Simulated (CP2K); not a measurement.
# A workflow on C2H6BGaO (SMILES O[B]1C[CH2][GaH]1)

We compute a structure relaxation (GFN2-xTB), then vibrational wavenumbers of C2H6BGaO. 

The calculation is run with CP2K 2026.2.

### 1 Starting point

The species is C2H6BGaO (11 atoms), meant as a singlet with charge 0. As SMILES, `O[B]1C[CH2][GaH]1`. All atoms were displaced at random from a relaxed shape. The run starts from this shape.

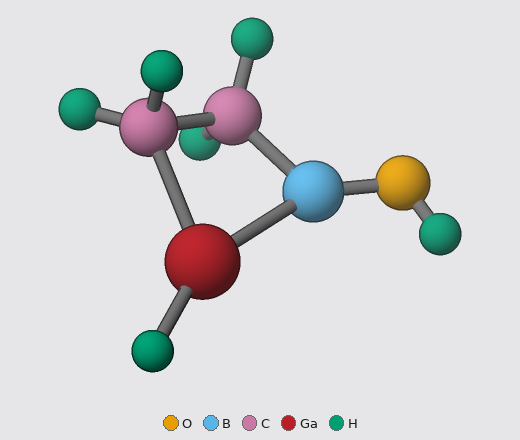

The structure, seen from a chosen angle (oxygen amber, boron blue, carbon pink, gallium red, hydrogen teal).

### 2 A geometry optimisation at GFN2-xTB (run 1)

Contents of job.inp:

```
&GLOBAL
 PROJECT_NAME job
 RUN_TYPE GEO_OPT
 PRINT_LEVEL LOW
&END GLOBAL

&FORCE_EVAL
 METHOD QUICKSTEP
 &DFT
  &QS
   METHOD XTB
   EPS_DEFAULT 1.0E-10
   &XTB
    GFN_TYPE TBLITE
    &TBLITE
     METHOD GFN2
    &END TBLITE
    CHECK_ATOMIC_CHARGES F
   &END XTB
  &END QS
  &POISSON
   PERIODIC NONE
   POISSON_SOLVER ANALYTIC
  &END POISSON
  &SCF
   SCF_GUESS ATOMIC
   EPS_SCF 1.0E-07
   MAX_SCF 150
   ADDED_MOS 8
   &DIAGONALIZATION
    ALGORITHM STANDARD
   &END DIAGONALIZATION
   &MIXING
    METHOD DIRECT_P_MIXING
    ALPHA 0.4
   &END MIXING
  &END SCF
  &PRINT
   &MOMENTS
    PERIODIC F
    REFERENCE COM
    MAX_MOMENT 1
   &END MOMENTS
   &MULLIKEN OFF
   &END MULLIKEN
   &HIRSHFELD OFF
   &END HIRSHFELD
  &END PRINT
 &END DFT
 &SUBSYS
  &CELL
   ABC 15 12.4 15.1
   PERIODIC NONE
  &END CELL
  &COORD
   O      5.821167     7.099734     9.578217
   B      6.747536     6.761456     8.715857
   C      8.188337     6.166090     9.130839
   C      9.175851     6.434827     7.942700
   Ga     7.527496     6.792314     6.652168
   H      5.023943     7.372770     9.188539
   H      8.648817     6.477268    10.110930
   H      8.098295     5.020852     9.159470
   H      9.976057     5.728974     7.840829
   H      9.709017     7.379148     8.228762
   H      7.421414     6.842563     4.989070
  &END COORD
 &END SUBSYS
&END FORCE_EVAL

&MOTION
 &GEO_OPT
  OPTIMIZER BFGS
  MAX_ITER 100
  MAX_FORCE 1.0E-04
  RMS_FORCE 6.7E-05
 &END GEO_OPT
 &PRINT
  &TRAJECTORY
   &EACH
    GEO_OPT 1
   &END EACH
  &END TRAJECTORY
  &FORCES ON
   &EACH
    GEO_OPT 1
   &END EACH
  &END FORCES
  &RESTART OFF
  &END RESTART
  &RESTART_HISTORY OFF
  &END RESTART_HISTORY
 &END PRINT
&END MOTION
```

On the command line:

```sh
$ OMP_NUM_THREADS=1 cp2k.psmp job.inp > job.out
```

Standard output (excerpt; [...] marks lines left out):

```text
CP2K| version string:                                       CP2K version 2026.2
[...]
 GLOBAL| Method name                                                        CP2K
[...]
 GLOBAL| Run type                                                        GEO_OPT
[...]
                             - Atoms:                                         11
[...]
                             - Spherical basis functions:                     31
[...]
 Number of electrons:                                                         26
[...]
  *** SCF run converged in    20 steps ***
[...]
 ENERGY| Total FORCE_EVAL ( QS ) energy [hartree]            -13.770872301819580
[...]
 OPT| Step number                                                              0
[...]
 OPT| Total energy [hartree]                                      -13.7708723018
[...]
 OPT| Step number                                                              9
[...]
 OPT| Total energy [hartree]                                      -13.7781252383
[...]
 OPT| Step number                                                             10
[...]
 OPT| Total energy [hartree]                                      -13.7781255603
[...]
 ***                    GEOMETRY OPTIMIZATION COMPLETED                      ***
[...]
  *** SCF run converged in     1 steps ***
[...]
  Fermi energy:                                                -0.26422240353913
[...]
 TB_DIPOLE| Moment [Debye]         -2.34033297       0.45832592       1.51156582
 TB_DIPOLE| Derivative [a.u.]       0.00000000       0.00000000       0.00000000
 ENERGY| Total FORCE_EVAL ( QS ) energy [hartree]            -13.778125560330421
[...]
```

Wall time 1.1 s (1 thread of Arm Neoverse N1, shared host); peak memory 0.14 GiB.

Steps, from the record of the run:

| step | energy from the first frame kept (eV) | largest force (eV/Å) |
| --- | --- | --- |
| 1 | 0.0000 | 0.6320 |
| 2 | -0.0333 | 0.2027 |
| 3 | -0.0364 | 0.1004 |
| 4 | -0.0377 | 0.0628 |
| 5 | -0.0385 | 0.0379 |
| 6 | -0.0388 | 0.0280 |
| 7 | -0.0390 | 0.0183 |
| 8 | -0.0391 | 0.0154 |
| 9 | -0.0391 | 0.0075 |
| 10 | -0.0391 | 0.0037 |
| 11 | -0.0391 | 0.0037 |

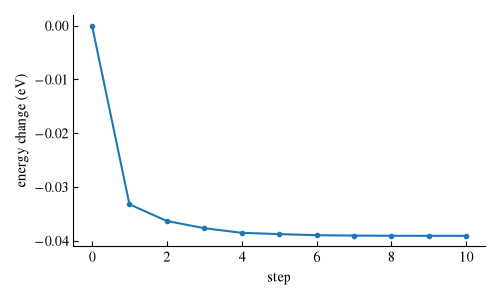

Energy along the run.

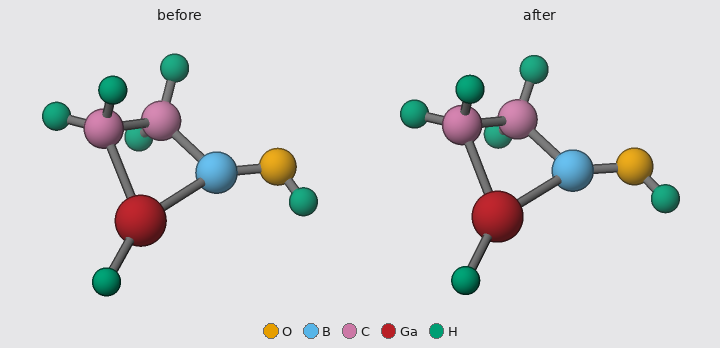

Before and after, at one scale.

After the run. Bond lengths: O1–B2 1.316 Å, B2–C3 1.598 Å, C3–C4 1.555 Å, B2–Ga5 2.184 Å, C4–Ga5 2.097 Å, O1–H6 0.957 Å, C3–H7 1.090 Å, C3–H8 1.097 Å, C4–H9 1.093 Å, C4–H10 1.098 Å, Ga5–H11 1.695 Å. Some angles: O1–B2–C3 125.8°, O1–B2–Ga5 148.4°, C3–B2–Ga5 85.2°, B2–C3–C4 108.0°, C3–C4–Ga5 89.4°, B2–Ga5–C4 73.1°, B2–O1–H6 122.0°, B2–C3–H7 115.1°, B2–C3–H8 106.9°, C4–C3–H7 112.0°.

### 3 The harmonic vibrations at GFN2-xTB (run 2)

Contents of run.inp:

```
&GLOBAL
   PROJECT_NAME run
   RUN_TYPE VIBRATIONAL_ANALYSIS
   PRINT_LEVEL LOW
&END
&FORCE_EVAL
   METHOD QUICKSTEP
   &DFT
      CHARGE 0
      MULTIPLICITY 1
      &QS
         METHOD XTB
         EPS_DEFAULT 1.0E-10
         &XTB
            GFN_TYPE TBLITE
            &TBLITE
               METHOD GFN2
            &END
            CHECK_ATOMIC_CHARGES F
         &END
      &END
      &POISSON
         PERIODIC NONE
         POISSON_SOLVER ANALYTIC
      &END
      &SCF
         SCF_GUESS ATOMIC
         EPS_SCF 1.0E-08
         MAX_SCF 150
         ADDED_MOS 8
         &DIAGONALIZATION
            ALGORITHM STANDARD
         &END
         &MIXING
            METHOD DIRECT_P_MIXING
            ALPHA 0.4
         &END
      &END
      &PRINT
         &MOMENTS
            PERIODIC F
            REFERENCE COM
            MAX_MOMENT 1
         &END
         &MULLIKEN OFF
         &END
         &HIRSHFELD OFF
         &END
      &END
   &END
   &SUBSYS
      &CELL
         ABC [angstrom] 15 12.4 15.1
         PERIODIC NONE
      &END
      &COORD
         O      5.841012     7.033091     9.560668
         B      6.796710     6.693987     8.722555
         C      8.227438     6.106146     9.125306
         C      9.221490     6.429334     7.974474
         Ga     7.594952     6.750573     6.690980
         H      5.003052     7.383254     9.258779
         H      8.605544     6.431643    10.094070
         H      8.116755     5.016746     9.191799
         H      9.996948     5.665517     7.876140
         H      9.741659     7.371331     8.194586
         H      7.421230     6.816672     5.005930
      &END
   &END
&END
&VIBRATIONAL_ANALYSIS
   DX 0.005
   INTENSITIES T
   NPROC_REP 1
   &PRINT
      &PROGRAM_RUN_INFO ON
      &END
   &END
&END
```

On the command line:

```sh
$ OMP_NUM_THREADS=1 cp2k.psmp -i run.inp > run.out 2>&1
```

Standard output (excerpt; [...] marks lines left out):

```text
CP2K| version string:                                       CP2K version 2026.2
[...]
 GLOBAL| Method name                                                        CP2K
[...]
 GLOBAL| Run type                                           VIBRATIONAL_ANALYSIS
[...]
                             - Atoms:                                         11
[...]
                             - Spherical basis functions:                     31
[...]
  Dipole moment [Debye]
    X=   -0.00055606 Y=    0.00256705 Z=   -0.05006368     Total=     0.05013253
 VIB|
[...]
 VIB|Frequency (cm^-1)  9.3315887830E+01    1.7301015713E+02    2.0671098163E+02
 VIB|IR int (KM/Mole)   8.3520055338E-01    3.4238894203E+01    2.3693340078E+00
[...]
 VIB|Frequency (cm^-1)  1.4696032799E+03    2.8789600167E+03    2.9064913665E+03
 VIB|IR int (KM/Mole)   1.5485833981E+01    3.9877136325E+01    2.9125870370E+01
[...]
 VIB|Frequency (cm^-1)  2.9392998658E+03    2.9867291784E+03    3.5861372158E+03
 VIB|IR int (KM/Mole)   4.9245244603E+01    6.0633264653E+01    9.9437365447E+01
[...]
```

Wall time 4.2 s (1 thread of Arm Neoverse N1, shared host); peak memory 0.14 GiB.

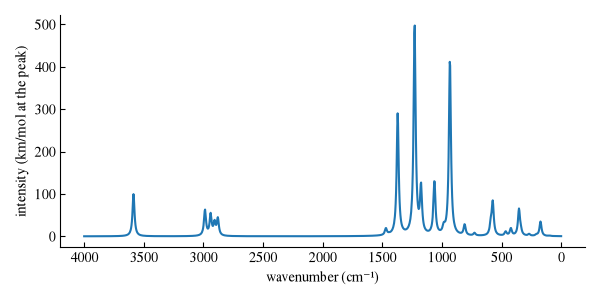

Harmonic infrared spectrum, unscaled, lines broadened by 10 cm⁻¹.

### 4 Outcome

```
                                                  quantity         value
                  run 1, GFN2-xTB: total energy at the end  -13.77813 Eh
run 1, GFN2-xTB: dipole moment (from atomic charges alone)        2.82 D
               run 2, GFN2-xTB: lowest harmonic wavenumber       93 cm⁻¹
              run 2, GFN2-xTB: highest harmonic wavenumber     3586 cm⁻¹
                        run 2, GFN2-xTB: zero-point energy  192.6 kJ/mol
```

What this shows: The dipole (run 1, GFN2-xTB) comes from point charges on the atoms alone, without atomic dipoles, so it is partial. The optimisation (run 1, GFN2-xTB) took 10 steps and changed the energy by -0.197 eV. All 27 modes (run 2, GFN2-xTB) are real, so the shape is a minimum at this level.
